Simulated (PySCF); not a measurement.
# C₆H₉NO: a tour of settings

Aim: see how C₆H₉NO (`C[C@]1(NC=O)[C@@H]2C[C@@H]21`) answers to the choice of functional, basis, grid and SCF options.

The runs use PySCF 2.14.0, with density-fitted response routines of our own; the level of theory stands in each step. All values are computed, except where a source is named. Atoms are numbered from 0 throughout.

### Step 1. Starting geometry

17 atoms, charge 0, multiplicity 1; geometry from: GFN2-xTB.

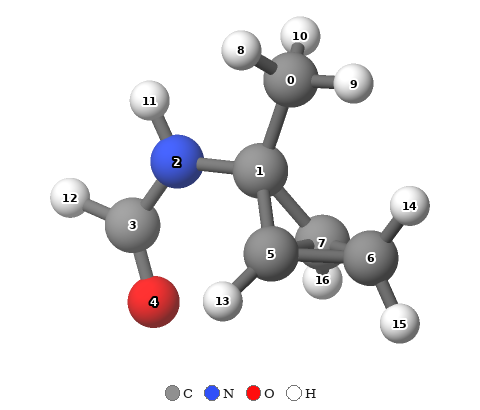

The starting geometry (carbon grey, nitrogen blue, oxygen red, hydrogen white), atoms numbered.

### Step 2. Shielding tensors: PBE0/pcSseg-1

The job: settings as JSON, then the geometry in Å.

```
{"job": {"kind": "nmr", "xc": "PBE0", "basis": "pcSseg-1"}, "charge": 0, "multiplicity": 1}
C     -0.397178     1.534113     0.900594
C     -0.172798     0.233304     0.157659
N     -1.453642    -0.392271    -0.096038
C     -1.697381    -1.493711    -0.832922
O     -0.903957    -2.160095    -1.445879
C      0.978276    -0.688138     0.432371
C      2.086865     0.210732    -0.006152
C      0.888721     0.042854    -0.881186
H     -0.893371     1.338990     1.850416
H      0.538877     2.040154     1.105858
H     -1.021446     2.197773     0.304282
H     -2.236112     0.042166     0.366864
H     -2.780089    -1.737064    -0.819152
H      0.979260    -1.728489     0.676354
H      2.272954     1.147229     0.504566
H      2.996339    -0.273728    -0.338884
H      0.807685    -0.301789    -1.888662
```

With the program's defaults for keys left out, this is: GIAO PBE0/pcSseg-1 NMR shielding, non-relativistic, gas phase.

The run is started by

```sh
> OMP_NUM_THREADS=1 python probes_run.py task.json out
```

The driver reads the jobs from task.json and runs them one after another.

Standard output:

```text
coarse grid: 14248 points
cycle   1  E = -363.2876808645  dE =  1.596e+00  |g| = 8.554e-01  |ddm| = 3.736e+00
cycle   2  E = -362.7200894852  dE =  5.676e-01  |g| = 1.874e+00  |ddm| = 2.430e+00
cycle   3  E = -363.4322466568  dE = -7.122e-01  |g| = 1.934e-01  |ddm| = 1.914e+00
cycle   4  E = -363.4392494347  dE = -7.003e-03  |g| = 8.896e-02  |ddm| = 2.156e-01
cycle   5  E = -363.4408694823  dE = -1.620e-03  |g| = 1.943e-02  |ddm| = 6.999e-02
cycle   6  E = -363.4409409763  dE = -7.149e-05  |g| = 6.707e-03  |ddm| = 1.623e-02
cycle   7  E = -363.4409503382  dE = -9.362e-06  |g| = 1.422e-03  |ddm| = 6.355e-03
final grid: 137800 points
cycle   8  E = -363.4971997428  dE = -2.572e-05  |g| = 1.398e-02  |ddm| = 3.758e-02
cycle   9  E = -363.4971104176  dE =  8.933e-05  |g| = 2.574e-02  |ddm| = 2.936e-02
cycle  10  E = -363.4972386303  dE = -1.282e-04  |g| = 3.179e-03  |ddm| = 1.961e-02
cycle  11  E = -363.4972408483  dE = -2.218e-06  |g| = 2.124e-04  |ddm| = 2.779e-03
cycle  12  E = -363.4972408558  dE = -7.542e-09  |g| = 1.261e-04  |ddm| = 3.895e-04
cycle  13  E = -363.4972408592  dE = -3.387e-09  |g| = 2.807e-05  |ddm| = 1.321e-04
cycle  14  E = -363.4972408594  dE = -1.496e-10  |g| = 1.038e-05  |ddm| = 3.318e-05
converged SCF energy = -363.4972408594

GIAO shielding tensors (ppm)
atom      isotropic    diamagn.    paramagn.     s11        s22        s33       span
  0 C      173.265     246.976     -73.711    157.307    169.945    192.544     35.238
  1 C      125.793     246.180    -120.387    108.248    114.586    154.546     46.298
  2 N      114.300     330.785    -216.485      8.501    127.020    207.379    198.878
  3 C       26.058     242.859    -216.802    -72.058     60.626     89.605    161.663
  4 O      -92.028     403.851    -495.879   -410.278   -201.624    335.819    746.097
  5 C      177.206     251.807     -74.601    138.500    189.578    203.541     65.040
  6 C      163.123     256.828     -93.706    146.297    163.297    179.775     33.478
  7 C      176.818     251.462     -74.644    139.828    188.327    202.299     62.471
  8 H       30.982      30.244       0.738     26.619     28.284     38.043     11.424
  9 H       30.428      30.395       0.033     23.385     31.128     36.770     13.385
 10 H       30.858      30.098       0.760     26.471     28.154     37.949     11.478
 11 H       27.446      35.069      -7.622     22.515     28.118     31.707      9.192
 12 H       23.579      25.379      -1.801     18.888     23.350     28.499      9.611
 13 H       29.668      33.077      -3.409     23.075     27.634     38.296     15.221
 14 H       31.023      32.715      -1.692     23.500     30.173     39.395     15.895
 15 H       30.236      30.366      -0.130     24.453     26.334     39.920     15.467
 16 H       28.980      33.007      -4.027     21.634     27.395     37.910     16.276
```

Wall time 22 s (1 thread of Arm Neoverse V2, shared host); peak memory 0.81 GiB.

Shifts follow as δ = σ(reference) − σ, with reference shieldings (ppm) from runs at the same level and on the same kind of geometry: 1H TMS 31.72, 13C TMS 186.9, 15N NH3 267.7, 17O H2O 336.1. The references are single molecules in the gas phase, so shifts against H2O, NH3, PH3, H3PO4 or CFCl3 are not on the usual liquid scales and can be off by tens of ppm. Atoms listed in one row are averaged.

```
      atoms                               environment  σ (ppm)  δ (ppm)  δ scaled to CDCl3
         C3                     amide carbonyl carbon     26.1    160.9              155.1
         C1                three-membered-ring carbon    125.8     61.1               57.7
         C6                three-membered-ring carbon    163.1     23.8               21.3
         C0                             methyl carbon    173.3     13.7               11.4
     C5, C7                three-membered-ring carbon    177.0      9.9                7.8
        H12      hydrogen on an amide carbonyl carbon    23.58     8.14               7.78
        H11        hydrogen on an amide-type nitrogen    27.45     4.27                  –
   H13, H16  hydrogen on a three-membered-ring carbon    29.32     2.39               2.36
        H15  hydrogen on a three-membered-ring carbon    30.24     1.48               1.50
H8, H9, H10               hydrogen on a methyl carbon    30.76     0.96               1.01
        H14  hydrogen on a three-membered-ring carbon    31.02     0.69               0.76
         N2                       amide-type nitrogen    114.3    153.4                  –
         O4                amide-type carbonyl oxygen    -92.0    428.1                  –
```

The scaled column applies a straight-line fit of computed shieldings to shifts measured in CDCl3 (root-mean-square error 0.16 ppm for H, 1.9 ppm for C).

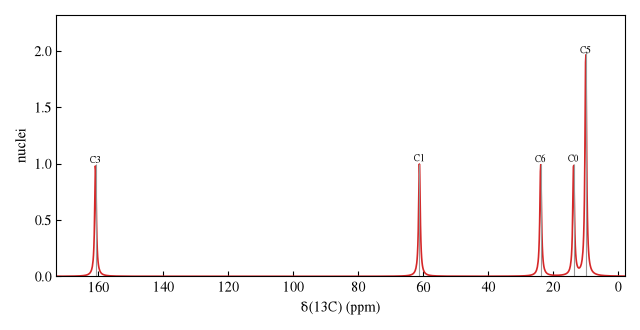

13C lines at the computed shifts, without couplings. Lines are broadened to a width of 0.60 ppm (Lorentzian).

Charges from the same density, by scheme (e):

```
 atoms  Mulliken    IAO  Hirshfeld  ESP fit
    C0     -0.17  -0.43      -0.12    -0.70
    C1     -0.13   0.13       0.07     0.36
    N2     -0.47  -0.34      -0.10    -0.57
    C3      0.40   0.30       0.13     0.48
    O4     -0.43  -0.49      -0.27    -0.51
C5, C7     -0.05  -0.17      -0.06    -0.14
    C6     -0.15  -0.27      -0.08    -0.49
```

Hirshfeld charges:

C0 -0.12; C1 0.07; N2 -0.10; C3 0.13; O4 -0.27; C5 -0.07; C6 -0.08; C7 -0.06; H8 0.04; H9 0.05; H10 0.04; H11 0.14; H12 0.04; H13 0.06; H14 0.03; H15 0.05; H16 0.05

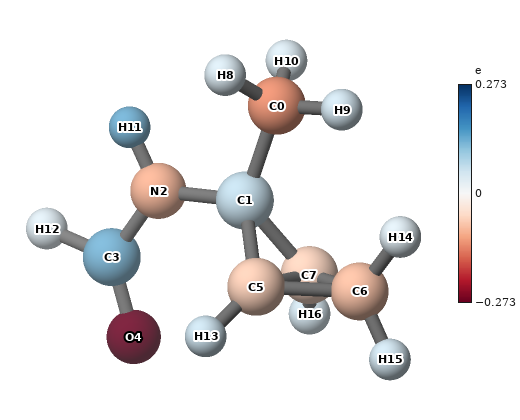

Hirshfeld charges, as colours on the atoms.

Mayer bond orders: C0–C1 1.01, C1–N2 0.90, N2–C3 1.19, C3–O4 1.91, C1–C5 0.97, C5–C6 0.99, C6–C7 0.99, C7–C1 0.97, C7–C5 0.74.

Ring of atoms C1, C5, C7: NICS(0) -45.1, NICS(1) -9.2, NICS(1)zz -20.9 ppm (means of both faces; NICS(1) differs between them: -13.8 and -4.7).

In rings of three or four atoms NICS is ruled by the nearby σ bonds, so it says little on aromaticity.

Ring of atoms C5, C6, C7: NICS(0) -46.6, NICS(1) -10.3, NICS(1)zz -24.5 ppm (means of both faces; NICS(1) differs between them: -13.5 and -7.2).

The two faces differ (NICS(1)zz -27.2 and -21.8 ppm).

In rings of three or four atoms NICS is ruled by the nearby σ bonds, so it says little on aromaticity.

### Step 3. Excited states and response: PBE0/def2-SVPD

Same as in step 2 but for these lines:

```diff
@@ -1,2 +1,2 @@
-{"job": {"kind": "nmr", "xc": "PBE0", "basis": "pcSseg-1"}, "charge": 0, "multiplicity": 1}
+{"job": {"kind": "uv", "xc": "PBE0", "basis": "def2-SVPD", "nstates": 6, "ntriplets": 2}, "charge": 0, "multiplicity": 1}
 C     -0.397178     1.534113     0.900594
```

Level: TDDFT PBE0/def2-SVPD, vertical, gas phase, core orbitals frozen in the response.

Standard output:

```text
coarse grid: 14248 points
cycle   1  E = -363.0985576222  dE =  1.516e+00  |g| = 8.212e-01  |ddm| = 7.507e+00
cycle   2  E = -362.5149305670  dE =  5.836e-01  |g| = 1.864e+00  |ddm| = 6.497e+00
cycle   3  E = -363.2394334155  dE = -7.245e-01  |g| = 1.754e-01  |ddm| = 5.681e+00
cycle   4  E = -363.2451393332  dE = -5.706e-03  |g| = 8.759e-02  |ddm| = 4.173e-01
cycle   5  E = -363.2467945892  dE = -1.655e-03  |g| = 1.837e-02  |ddm| = 1.444e-01
cycle   6  E = -363.2468616007  dE = -6.701e-05  |g| = 6.062e-03  |ddm| = 4.088e-02
cycle   7  E = -363.2468695278  dE = -7.927e-06  |g| = 1.285e-03  |ddm| = 1.460e-02
final grid: 137800 points
cycle   8  E = -363.3018021395  dE = -2.997e-05  |g| = 1.309e-02  |ddm| = 1.816e-01
cycle   9  E = -363.3017194352  dE =  8.270e-05  |g| = 2.417e-02  |ddm| = 5.509e-02
cycle  10  E = -363.3018379898  dE = -1.186e-04  |g| = 3.025e-03  |ddm| = 3.217e-02
cycle  11  E = -363.3018400876  dE = -2.098e-06  |g| = 2.057e-04  |ddm| = 5.508e-03
cycle  12  E = -363.3018400953  dE = -7.630e-09  |g| = 1.181e-04  |ddm| = 8.449e-04
cycle  13  E = -363.3018400985  dE = -3.197e-09  |g| = 2.650e-05  |ddm| = 2.647e-04
cycle  14  E = -363.3018400986  dE = -1.420e-10  |g| = 9.343e-06  |ddm| = 7.329e-05
converged SCF energy = -363.3018400986

Static polarisability (au): isotropic 77.071, principal 61.843 81.905 87.466

Singlet excitations
state   eV       nm        f      main configurations
  1   5.4431    227.8   0.00364   H->L 0.69, H-2->L 0.27
  2   6.3793    194.4   0.03865   H->L+1 0.91
  3   6.5735    188.6   0.01575   H-1->L+1 0.80, H-1->L 0.09
  4   6.6694    185.9   0.01965   H-2->L 0.54, H->L 0.25, H-1->L+1 0.11
  5   6.7669    183.2   0.10409   H-1->L 0.56, H->L+2 0.13, H-2->L 0.11
  6   6.9366    178.7   0.03027   H->L+2 0.78, H-1->L 0.13

Triplet excitations (Tamm-Dancoff, eV): 4.9451 5.2047
```

It took 34 s on 1 thread of Arm Neoverse V2, shared host; peak memory 0.9 GiB.

The orbitals next to the gap, with their largest atomic shares:

```
orbital     eV                       atoms
 HOMO−3  -9.21   C6 35 %, C7 22 %, C5 22 %
 HOMO−2  -7.83   O4 44 %, C7 11 %, C5 10 %
 HOMO−1  -7.34   N2 33 %, O4 20 %, C1 13 %
   HOMO  -6.88   O4 23 %, C5 21 %, C7 19 %
   LUMO   0.38   C3 35 %, O4 26 %, N2 16 %
 LUMO+1   0.48  H11 24 %, C3 15 %, C0 15 %
 LUMO+2   1.06  C6 16 %, H14 13 %, H9 12 %
```

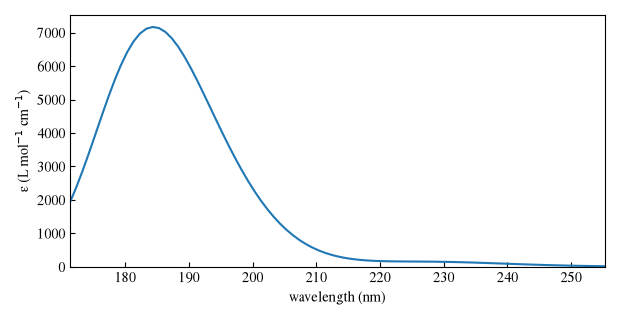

Absorption spectrum: each of the 6 states is a Gaussian band of 0.4 eV half-width at 1/e. Beyond the last state computed it falls off for lack of states.

Further results of this job:

```
           property  computed
  dipole moment (D)      3.27
polarisability (Å³)     11.42
 HOMO–LUMO gap (eV)      7.27
      −ε(HOMO) (eV)      6.88
```

### Step 4. Shielding tensors: PBE0/STO-3G

Same as in step 3 but for these lines:

```diff
@@ -1,2 +1,2 @@
-{"job": {"kind": "uv", "xc": "PBE0", "basis": "def2-SVPD", "nstates": 6, "ntriplets": 2}, "charge": 0, "multiplicity": 1}
+{"job": {"kind": "nmr", "xc": "PBE0", "basis": "STO-3G", "pop": true}, "charge": 0, "multiplicity": 1}
 C     -0.397178     1.534113     0.900594
```

Level: GIAO PBE0/STO-3G NMR shielding, non-relativistic, gas phase.

Standard output:

```text
coarse grid: 14248 points
cycle   1  E = -358.8117877373  dE =  1.895e+00  |g| = 6.857e-01  |ddm| = 5.525e+00
cycle   2  E = -358.2809941517  dE =  5.308e-01  |g| = 1.633e+00  |ddm| = 2.744e+00
cycle   3  E = -358.9764561050  dE = -6.955e-01  |g| = 1.314e-01  |ddm| = 1.890e+00
cycle   4  E = -358.9800264775  dE = -3.570e-03  |g| = 7.034e-02  |ddm| = 2.154e-01
cycle   5  E = -358.9814350708  dE = -1.409e-03  |g| = 8.135e-03  |ddm| = 8.935e-02
cycle   6  E = -358.9814514995  dE = -1.643e-05  |g| = 2.646e-03  |ddm| = 9.837e-03
cycle   7  E = -358.9814534223  dE = -1.923e-06  |g| = 4.936e-04  |ddm| = 3.611e-03
final grid: 137800 points
cycle   8  E = -358.9472247013  dE =  6.943e-06  |g| = 9.563e-03  |ddm| = 2.181e-02
cycle   9  E = -358.9471528959  dE =  7.181e-05  |g| = 1.862e-02  |ddm| = 3.433e-02
cycle  10  E = -358.9472512169  dE = -9.832e-05  |g| = 9.729e-04  |ddm| = 2.300e-02
cycle  11  E = -358.9472515216  dE = -3.047e-07  |g| = 7.163e-05  |ddm| = 1.409e-03
cycle  12  E = -358.9472515229  dE = -1.326e-09  |g| = 3.057e-05  |ddm| = 1.258e-04
cycle  13  E = -358.9472515232  dE = -2.494e-10  |g| = 1.093e-05  |ddm| = 4.665e-05
converged SCF energy = -358.9472515232

GIAO shielding tensors (ppm)
atom      isotropic    diamagn.    paramagn.     s11        s22        s33       span
  0 C      219.551     245.836     -26.285    210.282    215.007    233.364     23.082
  1 C      182.583     250.000     -67.417    164.845    172.678    210.224     45.379
  2 N      226.760     313.478     -86.718    164.052    238.590    277.638    113.585
  3 C      132.358     253.640    -121.282     39.667    167.053    190.354    150.687
  4 O      -40.352     384.977    -425.329   -470.921   -106.906    456.771    927.692
  5 C      224.388     258.967     -34.579    186.558    240.806    245.800     59.242
  6 C      210.280     254.572     -44.292    194.323    211.620    224.899     30.577
  7 C      224.708     258.685     -33.977    188.052    239.988    246.083     58.030
  8 H       32.039      31.383       0.656     26.731     28.727     40.657     13.926
  9 H       31.799      32.185      -0.386     23.987     31.781     39.628     15.641
 10 H       31.936      31.210       0.726     26.579     28.621     40.607     14.028
 11 H       28.891      33.192      -4.301     21.372     30.027     35.273     13.901
 12 H       25.531      28.656      -3.125     22.684     22.813     31.095      8.411
 13 H       31.955      33.065      -1.109     25.167     29.285     41.414     16.248
 14 H       32.227      33.207      -0.980     24.689     31.329     40.663     15.974
 15 H       31.542      30.746       0.796     25.447     27.322     41.857     16.410
 16 H       31.638      32.986      -1.348     24.419     29.213     41.281     16.861
```

It took 4.4 s on 1 thread of Arm Neoverse V2, shared host; peak memory 0.42 GiB.

Key values: δ C3 103.8, C1 53.6, C6 25.9, C0 16.6, H12 7.49, H11 4.13 ppm.

### Step 5. Excited states and response: PBE0/6-311G**

Same as in step 4 but for these lines:

```diff
@@ -1,2 +1,2 @@
-{"job": {"kind": "nmr", "xc": "PBE0", "basis": "STO-3G", "pop": true}, "charge": 0, "multiplicity": 1}
+{"job": {"kind": "uv", "xc": "PBE0", "basis": "6-311G**", "nstates": 12, "ntriplets": 5, "tda": false, "scf": {"aux": "def2-qzvpp-jkfit"}}, "charge": 0, "multiplicity": 1}
 C     -0.397178     1.534113     0.900594
```

Method: TDDFT PBE0/6-311G**, vertical, gas phase, core orbitals frozen in the response.

Standard output:

```text
final grid: 137800 points
cycle   1  E = -363.4663248997  dE =  1.610e+00  |g| = 8.809e-01  |ddm| = 3.328e+00
cycle   2  E = -362.8366473972  dE =  6.297e-01  |g| = 1.958e+00  |ddm| = 2.451e+00
cycle   3  E = -363.6175810401  dE = -7.809e-01  |g| = 2.008e-01  |ddm| = 1.961e+00
cycle   4  E = -363.6249056179  dE = -7.325e-03  |g| = 9.884e-02  |ddm| = 2.097e-01
cycle   5  E = -363.6269002236  dE = -1.995e-03  |g| = 2.068e-02  |ddm| = 7.095e-02
cycle   6  E = -363.6269797928  dE = -7.957e-05  |g| = 7.440e-03  |ddm| = 1.584e-02
cycle   7  E = -363.6269914509  dE = -1.166e-05  |g| = 1.511e-03  |ddm| = 6.425e-03
cycle   8  E = -363.6269919070  dE = -4.561e-07  |g| = 5.533e-04  |ddm| = 1.834e-03
cycle   9  E = -363.6269919788  dE = -7.185e-08  |g| = 9.568e-05  |ddm| = 5.849e-04
cycle  10  E = -363.6269919807  dE = -1.821e-09  |g| = 4.173e-05  |ddm| = 1.140e-04
cycle  11  E = -363.6269919810  dE = -3.849e-10  |g| = 1.023e-05  |ddm| = 4.092e-05
converged SCF energy = -363.6269919810

Static polarisability (au): isotropic 70.365, principal 54.415 75.017 81.664

Singlet excitations
state   eV       nm        f      main configurations
  1   5.5164    224.8   0.00305   H->L 0.70, H-2->L 0.27
  2   6.7370    184.0   0.09808   H->L+1 0.59, H-1->L 0.32
  3   6.8257    181.6   0.00289   H-2->L 0.48, H->L 0.21, H-1->L+1 0.21
  4   6.8976    179.7   0.02101   H-1->L+1 0.66, H-2->L 0.19
  5   7.0198    176.6   0.07480   H-1->L 0.48, H->L+1 0.33, H-1->L+1 0.09
  6   7.4536    166.3   0.00591   H->L+2 0.86
  7   7.6791    161.5   0.00722   H->L+3 0.81, H-2->L+1 0.11
  8   7.8397    158.1   0.00827   H-2->L+1 0.75, H->L+3 0.10
  9   7.9132    156.7   0.00236   H-1->L+2 0.94
 10   8.1586    152.0   0.00563   H-1->L+3 0.70, H->L+4 0.26
 11   8.2887    149.6   0.07051   H->L+4 0.66, H-1->L+3 0.25
 12   8.3386    148.7   0.07385   H->L+5 0.69, H-2->L+2 0.19

Triplet excitations (Tamm-Dancoff, eV): 4.9977 5.2499 6.2273 6.6340 6.7136
```

Run time: 34 s. Hardware: 1 thread of Arm Neoverse V2, shared host; peak memory 0.83 GiB.

In short: HOMO -6.72 eV, LUMO 0.71 eV; lowest singlet 5.52 eV.

(Continued in part 2 of 2.)
